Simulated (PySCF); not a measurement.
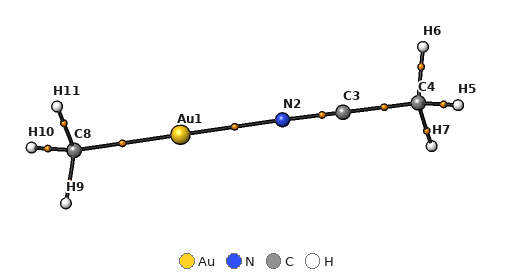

Figure 1: Au(NCMe)Me (C₃H₆AuN). Molecular graph of the electron density (QTAIM): bond paths, bond critical points (orange), ring points (yellow, if any); weak paths are dashed.

Computed with PySCF, B3LYP/def2-SVP, geometry: GFN2-xTB. Core potentials replace the inner electrons of Au; spin–orbit coupling isn't included. This is a single-reference result, which may miss multireference character in this system. No frequency check shows the geometry to be a minimum. GFN2-xTB bond lengths at metals and heavier atoms can be off by up to 0.1 Å and shapes distorted, which carries into these values.

Coordinates in Å:

```
Au1     -0.4940    0.0011    0.0001
N2       1.4422    0.0167   -0.0002
C3       2.5905    0.0009   -0.0002
C4       4.0192   -0.0165    0.0001
H5       4.3850    0.2382    0.9986
H6       4.3850    0.7442   -0.7064
H7       4.3848   -0.9854   -0.2921
C8      -2.5110   -0.0180   -0.0003
H9      -2.9402   -0.7174    0.6979
H10     -2.9401   -0.2456   -0.9703
H11     -2.9400    0.9633    0.2724
```

How many critical points of each kind are there, and does the count close?

Answer. 11 nuclei, 10 bond, 0 ring and 0 cage critical points: 11 − 10 + 0 − 0 = 1, as the Poincaré–Hopf relation requires.

What does the calculation give at each kind of bond critical point?

Answer.
```json
{"bond": "N2–C3", "length (Å)": "1.148", "ρ (a.u.)": "0.467", "∇²ρ (a.u.)": "+0.38", "ε": "0.00", "H (a.u.)": "−0.868"}
{"bond": "C4–H7", "length (Å)": "1.076", "ρ (a.u.)": "0.284", "∇²ρ (a.u.)": "−1.12", "ε": "0.01", "H (a.u.)": "−0.318"}
{"bond": "C8–H9 (2 alike)", "length (Å)": "1.077", "ρ (a.u.)": "0.277", "∇²ρ (a.u.)": "−1.01", "ε": "0.02", "H (a.u.)": "−0.304"}
{"bond": "C3–C4", "length (Å)": "1.429", "ρ (a.u.)": "0.277", "∇²ρ (a.u.)": "−0.72", "ε": "0.00", "H (a.u.)": "−0.266"}
{"bond": "C4–H5", "length (Å)": "1.093", "ρ (a.u.)": "0.274", "∇²ρ (a.u.)": "−1.04", "ε": "0.01", "H (a.u.)": "−0.297"}
{"bond": "C4–H6", "length (Å)": "1.101", "ρ (a.u.)": "0.270", "∇²ρ (a.u.)": "−1.00", "ε": "0.01", "H (a.u.)": "−0.288"}
{"bond": "C8–H11", "length (Å)": "1.105", "ρ (a.u.)": "0.262", "∇²ρ (a.u.)": "−0.88", "ε": "0.02", "H (a.u.)": "−0.270"}
{"bond": "Au1–C8", "length (Å)": "2.017", "ρ (a.u.)": "0.148", "∇²ρ (a.u.)": "+0.08", "ε": "0.00", "H (a.u.)": "−0.078"}
{"bond": "Au1–N2", "length (Å)": "1.936", "ρ (a.u.)": "0.142", "∇²ρ (a.u.)": "+0.65", "ε": "0.00", "H (a.u.)": "−0.055"}
```

What kind of interaction is Au1–N2?

Answer. Polar or intermediate (positive Laplacian, negative energy density H): ρ = 0.142, ∇²ρ = +0.65, H = −0.055 a.u.

Run time: the PySCF run behind this (11 atoms in its input) needed 36 s (wall time) on one thread of Intel Xeon at 2.5 GHz (Skylake/Cascade Lake). The host was shared, so the time is rough.
